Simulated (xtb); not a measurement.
# CH4ClFSSi (SMILES FCS[SiH2]Cl) at GFN-FF

Aim: the solvation energy at fixed shape (ALPB, aniline) of CH4ClFSSi at GFN-FF, from 2 runs. 

Program for the calculation: xtb 6.7.1 later snapshot.

### 1 Starting point

CH4ClFSSi has 9 atoms, charge 0, and is taken as a singlet. As SMILES, `FCS[SiH2]Cl`. The coordinates come from a GFN2-xTB relaxation. This is one conformer, not always the lowest.

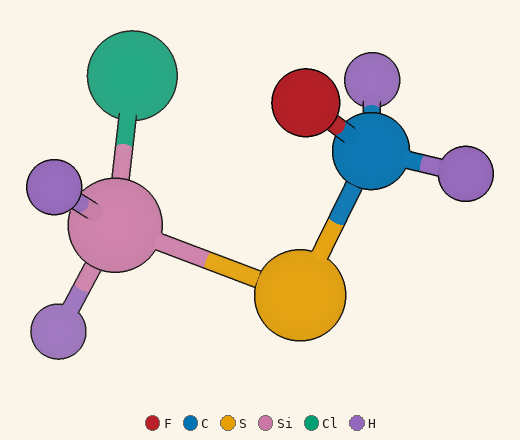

The structure, seen from a chosen angle (fluorine red, carbon blue, sulfur amber, silicon pink, chlorine teal, hydrogen purple).

### 2 The energy at GFN-FF

File geom.xyz:

```xyz
9

F      1.567660     0.632420     0.959690
C      1.388490     0.491110    -0.382070
S      0.471670    -1.026240    -0.780200
Si    -1.343790    -0.648590     0.332350
Cl    -2.084460     1.142490    -0.195370
H      2.370740     0.414960    -0.851250
H      0.838380     1.365020    -0.738740
H     -2.203990    -1.735430    -0.088750
H     -1.004700    -0.635730     1.744330
```

Command:

```
$ xtb --scc --gff --parallel 1 -- geom.xyz > out.txt 2> xtb.err
```

The program printed (excerpt; [...] marks lines left out):

```text
* xtb version 6.7.1
[...]
         ::                     SUMMARY                     ::
         :::::::::::::::::::::::::::::::::::::::::::::::::::::
         :: total energy              -0.882888340430 Eh    ::
         :: gradient norm              0.055492322324 Eh/a0 ::
         ::.................................................::
         :: bond energy               -0.907835244156 Eh    ::
         :: angle energy               0.018893768077 Eh    ::
         :: torsion energy             0.000007196900 Eh    ::
         :: repulsion energy           0.044967981654 Eh    ::
         :: electrostat energy        -0.032281301983 Eh    ::
         :: dispersion energy         -0.005285558555 Eh    ::
         :: HB energy                 -0.000001010308 Eh    ::
         :: XB energy                  0.000000000000 Eh    ::
         :: bonded atm energy         -0.001354172059 Eh    ::
         :: external energy            0.000000000000 Eh    ::
         :: add. restraining           0.000000000000 Eh    ::
         :: total charge               0.000000000000 e     ::
[...]
molecular dipole:
                 x           y           z       tot (Debye)
 q only:       -0.306      -0.597      -0.415       2.007
           -------------------------------------------------
          | TOTAL ENERGY               -0.882888340430 Eh   |
          | GRADIENT NORM               0.055492322324 Eh/α |
           -------------------------------------------------
########################################################################
[WARNING] Runtime exception occurred
-1- gfnff_setup: Could not read topology file.
########################################################################
[...]
```

Standard error:

```text
normal termination of xtb
```

Wall time 0.014 s (1 thread of Arm Neoverse V1, shared host).

### 3 A single-point energy at GFN-FF (ALPB aniline)

File input.xyz:

```xyz
9

F      1.56766     0.63242     0.95969
C      1.38849     0.49111    -0.38207
S      0.47167    -1.02624    -0.78020
Si    -1.34379    -0.64859     0.33235
Cl    -2.08446     1.14249    -0.19537
H      2.37074     0.41496    -0.85125
H      0.83838     1.36502    -0.73874
H     -2.20399    -1.73543    -0.08875
H     -1.00470    -0.63573     1.74433
```

Command:

```
$ xtb input.xyz --alpb aniline --gff | tee run.log
```

The program printed (excerpt; [...] marks lines left out):

```text
* xtb version 6.7.1
[...]
      * Solvation model:               ALPB
        Solvent                        aniline
[...]
        Solvent mass                       9.3130E+01 g/mol
[...]
         ::                     SUMMARY                     ::
         :::::::::::::::::::::::::::::::::::::::::::::::::::::
         :: total energy              -0.890470543310 Eh    ::
         :: total w/o Gsolv           -0.882404659801 Eh    ::
         :: w/o Gsasa/hb/shift        -0.886032627086 Eh    ::
         :: gradient norm              0.055355691239 Eh/a0 ::
         ::.................................................::
         :: bond energy               -0.907835244156 Eh    ::
         :: angle energy               0.018893768077 Eh    ::
         :: torsion energy             0.000007196900 Eh    ::
         :: repulsion energy           0.044967981654 Eh    ::
         :: electrostat energy        -0.031797621354 Eh    ::
         :: dispersion energy         -0.005285558555 Eh    ::
         :: HB energy                 -0.000001010308 Eh    ::
         :: XB energy                  0.000000000000 Eh    ::
         :: bonded atm energy         -0.001354172059 Eh    ::
         :: external energy            0.000000000000 Eh    ::
[...]
molecular dipole:
                 x           y           z       tot (Debye)
 q only:       -0.385      -0.727      -0.482       2.424
           -------------------------------------------------
          | TOTAL ENERGY               -0.890470543310 Eh   |
          | GRADIENT NORM               0.055355691239 Eh/α |
           -------------------------------------------------
########################################################################
[WARNING] Runtime exception occurred
-1- gfnff_setup: Could not read topology file.
########################################################################
[...]
```

Standard error:

```text
normal termination of xtb
```

Run time: 0.014 s. Hardware: 1 thread of Arm Neoverse V1, shared host.

### 4 Results

Level: GFN-FF.

```
                                          quantity          value
         gas phase: steric energy (arbitrary zero)    -0.88289 Eh
    gas phase: dipole moment (from atomic charges)         2.01 D
                      gas phase: dispersion energy  -13.88 kJ/mol
     ALPB, aniline: steric energy (arbitrary zero)    -0.89047 Eh
ALPB, aniline: dipole moment (from atomic charges)         2.42 D
                  ALPB, aniline: dispersion energy  -13.88 kJ/mol
         ALPB, aniline: solvent term in the energy   -21.2 kJ/mol
  energy change from gas to solvent at fixed shape      -0.206 eV
```

The solvent model (ALPB, aniline) lowers the energy by 0.21 eV (−4.8 kcal/mol) at the same shape.
